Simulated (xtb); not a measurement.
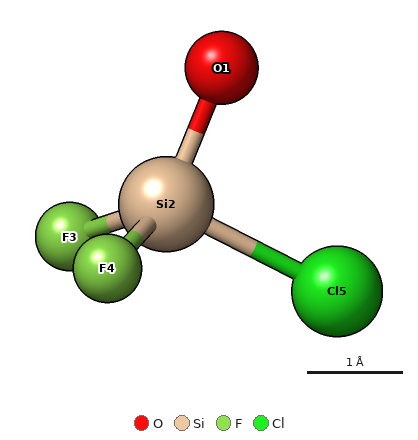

*The input geometry (ball-and-stick view, seen at a tilt; atoms are numbered from 1 in the order of the input).*

## SiClOF$_{2}$: molecular dynamics

SiClOF$_{2}$, multiplicity 2, SMILES [O][Si](F)(F)Cl, computed with GFN1-xTB (xtb 6.7.1).

The geometry was optimised with GFN1-xTB.

## The input (coord)
```
$coord
     -0.439758166462      0.242905396059      2.962939385323  o
      0.201973928200     -0.272876452396      0.147341945937  si
     -0.682191130990     -2.839748139259     -1.105395296600  f
      3.008821935629      0.118032293744     -0.805949294892  f
     -1.994549232759      2.612395189205     -1.277171401328  cl
$end
```

## File detailed.inp
```
$md
   temp=300
   time=0.2
   step=2
   dump=20
   hmass=1
   shake=0
   nvt=false
$end
```

Run on 1 thread of Intel Xeon (Granite Rapids), 16 GiB of memory available, shared host.

Run as:
```bash
xtb coord -c 0 --uhf 1 --gfn 1 --input detailed.inp --md > coord.out
```

## Log
```
* xtb version 6.7.1
   ID    Z sym.   atoms
    1    8 o      1
    2   14 si     2
    3    9 f      3, 4
    4   17 cl     5

           -------------------------------------------------
          |                Calculation Setup                |
           -------------------------------------------------

          program call               : xtb coord -c 0 --uhf 1 --gfn 1 --input detailed.inp --md
          coordinate file            : coord
          omp threads                :                     1

           -------------------------------------------------
          |                 G F N 1 - x T B                 |
           -------------------------------------------------

      * Hamiltonian:
        H0-scaling (s, p, d)           1.850000    2.250000    2.000000
        zeta-weighting                 0.000000
      * Dispersion:
        s8                             2.400000
        a1                             0.630000
        a2                             5.000000
        s9                             0.000000
      * Repulsion:
        kExp                           1.500000
        rExp                           1.000000
      * Coulomb:
        alpha                          2.000000
        third order                    atomic
        anisotropic                    false
      * Halogen bond correction:
        rad-scale                      1.300000
        damping                        0.440000

          ...................................................
          :                      SETUP                      :
          :.................................................:
          :  # basis functions                  32          :
          :  # atomic orbitals                  30          :
          :  # shells                           12          :
          :  # electrons                        31          :
          :  # halogen bonds                     1          :
          :  max. iterations                   250          :
          :  Hamiltonian                  GFN1-xTB          :
          :  restarted?                      false          :
          :  GBSA solvation                  false          :
          :  PC potential                    false          :
          :  electronic temp.          300.0000000     K    :
          :  accuracy                    1.0000000          :
          :  -> integral cutoff          0.2500000E+02      :
          :  -> integral neglect         0.1000000E-07      :
          :  -> SCF convergence          0.1000000E-05 Eh   :
          :  -> wf. convergence          0.2000000E-04 e    :
          :  Broyden damping             0.4000000          :
          :  net charge                          0          :
          :  unpaired electrons                  1          :
          ...................................................

 iter      E             dE          RMSdq      gap      omega  full diag
   1    -21.2001781 -0.212002E+02  0.101E+01    8.48       0.0  T
   2    -21.2569118 -0.567337E-01  0.561E+00    7.97       1.0  T
   3    -21.2566352  0.276567E-03  0.443E+00    9.13       1.0  T
   4    -21.3126312 -0.559960E-01  0.944E-01    8.62       1.0  T
   5    -21.3187304 -0.609919E-02  0.206E-01    8.84       1.0  T
   6    -21.3189890 -0.258661E-03  0.150E-01    8.83       1.0  T
   7    -21.3189814  0.764304E-05  0.133E-01    8.79       1.0  T
   8    -21.3190974 -0.116029E-03  0.239E-03    8.82      18.7  T
   9    -21.3190974  0.297065E-07  0.294E-03    8.81      15.2  T
  10    -21.3190975 -0.543675E-07  0.124E-04    8.82     360.9  T
  11    -21.3190975 -0.840181E-10  0.355E-05    8.82    1258.7  T

   *** convergence criteria satisfied after 11 iterations ***

         #    Occupation            Energy/Eh            Energy/eV
      -------------------------------------------------------------
         1        2.0000           -0.9716797             -26.4408
       ...           ...                  ...                  ...
        10        2.0000           -0.5466996             -14.8765
        11        2.0000           -0.5251034             -14.2888
        12        2.0000           -0.5190443             -14.1239
        13        2.0000           -0.5141594             -13.9910
        14        2.0000           -0.5105644             -13.8932
        15        2.0000           -0.5047948             -13.7362
        16        1.0000           -0.4839796             -13.1698 (HOMO)
        17                         -0.1600185              -4.3543 (LUMO)
        18                         -0.1229092              -3.3445
        19                         -0.1113138              -3.0290
        20                         -0.1052239              -2.8633
        21                         -0.1030989              -2.8055
       ...                                ...                  ...
        30                          1.2885706              35.0638
      -------------------------------------------------------------
                  HL-Gap            0.3239611 Eh            8.8154 eV
             Fermi-level           -0.4081926 Eh          -11.1075 eV

 SCC (total)                   0 d,  0 h,  0 min,  0.004 sec
 SCC setup                      ...        0 min,  0.000 sec (  1.184%)
 Dispersion                     ...        0 min,  0.000 sec (  0.389%)
 classical contributions        ...        0 min,  0.000 sec (  0.220%)
 integral evaluation            ...        0 min,  0.001 sec ( 26.941%)
 iterations                     ...        0 min,  0.001 sec ( 29.541%)
 molecular gradient             ...        0 min,  0.002 sec ( 39.779%)
 printout                       ...        0 min,  0.000 sec (  1.837%)

         :::::::::::::::::::::::::::::::::::::::::::::::::::::
         ::                     SUMMARY                     ::
         :::::::::::::::::::::::::::::::::::::::::::::::::::::
         :: total energy             -21.253916929708 Eh    ::
         :: gradient norm              0.000008660254 Eh/a0 ::
         :: HOMO-LUMO gap              8.815430417317 eV    ::
         ::.................................................::
         :: SCC energy               -21.319097455308 Eh    ::
         :: -> electrostatic           0.060758278739 Eh    ::
         :: repulsion energy           0.066627178320 Eh    ::
         :: dispersion energy         -0.001446652720 Eh    ::
         :: halogen bond corr.         0.000000000000 Eh    ::
         :: add. restraining           0.000000000000 Eh    ::
         :: total charge               0.000000000000 e     ::
         :::::::::::::::::::::::::::::::::::::::::::::::::::::

           -------------------------------------------------
          |                Property Printout                |
           -------------------------------------------------

    * Orbital Energies and Occupations

         #    Occupation            Energy/Eh            Energy/eV
      -------------------------------------------------------------
         1        2.0000           -0.9716797             -26.4408
       ...           ...                  ...                  ...
         4        2.0000           -0.7404634             -20.1490
         5        2.0000           -0.5943280             -16.1725
         6        2.0000           -0.5624923             -15.3062
         7        2.0000           -0.5596276             -15.2282
         8        2.0000           -0.5589279             -15.2092
         9        2.0000           -0.5500803             -14.9684
        10        2.0000           -0.5466996             -14.8765
        11        2.0000           -0.5251034             -14.2888
        12        2.0000           -0.5190443             -14.1239
        13        2.0000           -0.5141594             -13.9910
        14        2.0000           -0.5105644             -13.8932
        15        2.0000           -0.5047948             -13.7362
        16        1.0000           -0.4839796             -13.1698 (HOMO)
        17                         -0.1600185              -4.3543 (LUMO)
        18                         -0.1229092              -3.3445
        19                         -0.1113138              -3.0290
        20                         -0.1052239              -2.8633
        21                         -0.1030989              -2.8055
        22                         -0.0987045              -2.6859
        23                          0.0325542               0.8858
        24                          0.0387683               1.0549
        25                          0.0667960               1.8176
        26                          0.2244920               6.1087
        27                          0.3758590              10.2276
       ...                                ...                  ...
        30                          1.2885706              35.0638
      -------------------------------------------------------------
                  HL-Gap            0.3239611 Eh            8.8154 eV
             Fermi-level           -0.4081926 Eh          -11.1075 eV

  Mulliken/CM5 charges         n(s)   n(p)   n(d)
     1o    -0.39596 -0.40160   1.713  4.683  0.000
     2si    0.62717  0.53970   0.787  1.256  1.330
     3f    -0.22883 -0.20520   1.757  5.472  0.000
     4f    -0.22883 -0.20520   1.757  5.472  0.000
     5cl    0.22645  0.27230   1.920  4.863 -0.010

Wiberg/Mayer (AO) data.
largest (>0.10) Wiberg bond orders for each atom

 ---------------------------------------------------------------------------
     #   Z sym  total        # sym  WBO       # sym  WBO       # sym  WBO
 ---------------------------------------------------------------------------
     1   8 o    2.167 --     2 si   1.742     5 cl   0.355
     2  14 si   5.222 --     1 o    1.742     3 f    1.224     4 f    1.224
                             5 cl   1.032
     3   9 f    1.312 --     2 si   1.224
     4   9 f    1.312 --     2 si   1.224
     5  17 cl   1.437 --     2 si   1.032     1 o    0.355
 ---------------------------------------------------------------------------

Topologies differ in total number of bonds
Writing topology from bond orders to xtbtopo.mol

 dipole moment from electron density (au)
     X       Y       Z
  -0.4722   0.7184  -1.2755  total (Debye):    3.910

           -------------------------------------------------
          | TOTAL ENERGY              -21.253916929708 Eh   |
          | GRADIENT NORM               0.000008660254 Eh/α |
          | HOMO-LUMO GAP               8.815430417317 eV   |
           -------------------------------------------------
           -------------------------------------------------
          |               Molecular Dynamics                |
           -------------------------------------------------
 trajectories on xtb.trj or xtb.trj.<n>

 MD time /ps        :    0.20
 dt /fs             :    2.00
 SCC accuracy       :    2.00
 temperature /K     :  300.00
 max steps          :   100
 block length (av.) :  2500
 dumpstep(trj) /fs  :   20.00    10
 dumpstep(coords)/fs: 1000.00   500
 H atoms mass (amu) :     1
 # deg. of freedom  :    15
 SHAKE off
         time (ps)    <Epot>      Ekin   <T>   T     Etot       error
      0    0.00      0.00000   0.0143    0.    0.   -21.23967    0.0000
 average properties
 Epot               :  -21.040430680091625
 Epot (accurate SCC):  -21.250642865712230
 Ekin               :   3.3657769246476362E-003
 Etot               :  -21.037064903166979
 T                  :   141.71057248615176
 normal exit of md()

------------------------------------------------------------------------
------------------------------------------------------------------------
 total:
 *  cpu-time:     0 d,  0 h,  0 min,  0.321 sec
 * ratio c/w:     1.000 speedup
 SCF:
 *  cpu-time:     0 d,  0 h,  0 min,  0.004 sec
 * ratio c/w:     1.000 speedup
 MD:
 *  cpu-time:     0 d,  0 h,  0 min,  0.313 sec
 * ratio c/w:     1.000 speedup
```

## Standard error
```
normal termination of xtb
```

## Trajectory as extended XYZ (Å, eV, eV/Å), 10 frames, from step=0 to step=9
```
5
Properties=species:S:1:pos:R:3 step=0 time_fs=0.0 energy=-578.34854
O    -0.2327    0.1285    1.5679
Si    0.1069   -0.1444    0.0780
F    -0.3610   -1.5027   -0.5849
F     1.5922    0.0625   -0.4265
Cl   -1.0555    1.3824   -0.6758
5
Properties=species:S:1:pos:R:3 step=1 time_fs=20.0 energy=-578.25973
O    -0.1765    0.0790    1.6449
Si    0.1081   -0.1672    0.1544
F    -0.4457   -1.4243   -0.6505
F     1.5563    0.1319   -0.4153
Cl   -1.0474    1.3354   -0.7377
5
Properties=species:S:1:pos:R:3 step=2 time_fs=40.0 energy=-578.19940
O    -0.1300    0.0295    1.6859
Si    0.0957   -0.1470    0.1551
F    -0.4806   -1.3843   -0.6511
F     1.5496    0.1554   -0.3993
Cl   -1.0363    1.3077   -0.7651
5
Properties=species:S:1:pos:R:3 step=3 time_fs=60.0 energy=-578.25363
O    -0.1325   -0.0071    1.6505
Si    0.0932   -0.1200    0.1198
F    -0.4582   -1.4205   -0.5982
F     1.5694    0.1280   -0.3768
Cl   -1.0557    1.3369   -0.7616
5
Properties=species:S:1:pos:R:3 step=4 time_fs=80.0 energy=-578.29165
O    -0.1966    0.0241    1.5888
Si    0.0978   -0.1255    0.0805
F    -0.3955   -1.5014   -0.5489
F     1.6122    0.0789   -0.3810
Cl   -1.0870    1.3968   -0.7267
5
Properties=species:S:1:pos:R:3 step=5 time_fs=100.0 energy=-578.31153
O    -0.2984    0.1374    1.5237
Si    0.1021   -0.1458    0.0387
F    -0.3095   -1.5577   -0.5367
F     1.5999    0.0295   -0.4057
Cl   -1.0839    1.4184   -0.6576
5
Properties=species:S:1:pos:R:3 step=6 time_fs=120.0 energy=-578.21899
O    -0.3806    0.2564    1.4728
Si    0.0806   -0.1610    0.0375
F    -0.2461   -1.5914   -0.5619
F     1.5868    0.0074   -0.4475
Cl   -1.0568    1.4067   -0.5977
5
Properties=species:S:1:pos:R:3 step=7 time_fs=140.0 energy=-578.22313
O    -0.3774    0.2547    1.4774
Si    0.0855   -0.1806    0.0696
F    -0.2390   -1.5928   -0.5753
F     1.5609    0.0209   -0.4620
Cl   -1.0520    1.4165   -0.6103
5
Properties=species:S:1:pos:R:3 step=8 time_fs=160.0 energy=-578.31756
O    -0.3047    0.1371    1.5665
Si    0.0842   -0.1687    0.0790
F    -0.2947   -1.5664   -0.5576
F     1.5631    0.0678   -0.4450
Cl   -1.0551    1.4209   -0.6766
5
Properties=species:S:1:pos:R:3 step=9 time_fs=180.0 energy=-578.29266
O    -0.2041   -0.0028    1.6098
Si    0.0747   -0.1219    0.0876
F    -0.3812   -1.5049   -0.5349
F     1.5564    0.1226   -0.4042
Cl   -1.0431    1.3846   -0.7369
```

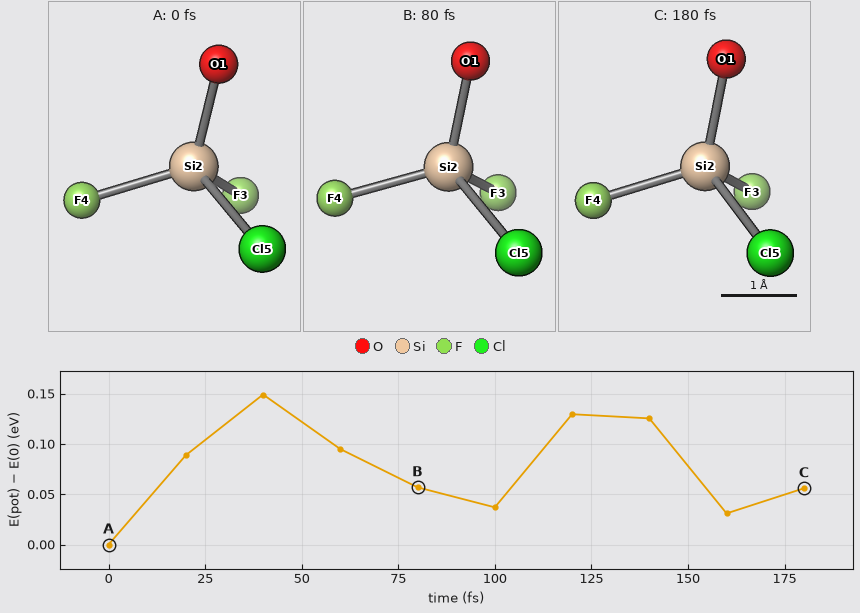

*Frames of the molecular dynamics (ball-and-stick, seen at a tilt) above the curves, on which the letters mark them.*

The trajectory kept here has 10 frames over 180 fs. The potential energy ends 0.056 eV above its first value. After an unweighted best fit of the last frame on the first, the root-mean-square displacement is 0.08 Å.

## Results in brief

- outcome: finished
- trajectory: 10 frames kept, 180 fs
- electrons treated: 31
- potential energy (first step): −21.253917 hartree
- dispersion energy (first step): −0.001447 hartree
- basis functions (first step): 32
- peak memory: 0.071 GiB

## Notes

Settings chosen away from the usual ones: method = gfn1-xtb; task = md; geo = {"prev": "A"}; x = {"md_temperature": 300, "md_time": 0.2, "time_step": 2, "md_dump": 20, "hydrogen_mass": 1, "shake": 0, "nvt": "false"}. These settings are looser than, or depart from, a standard set-up, so the numbers are not reference values for this system. The record of the run, not the program, notes: no spin polarisation: high-spin states lie too high. So short a trajectory is not equilibrated.
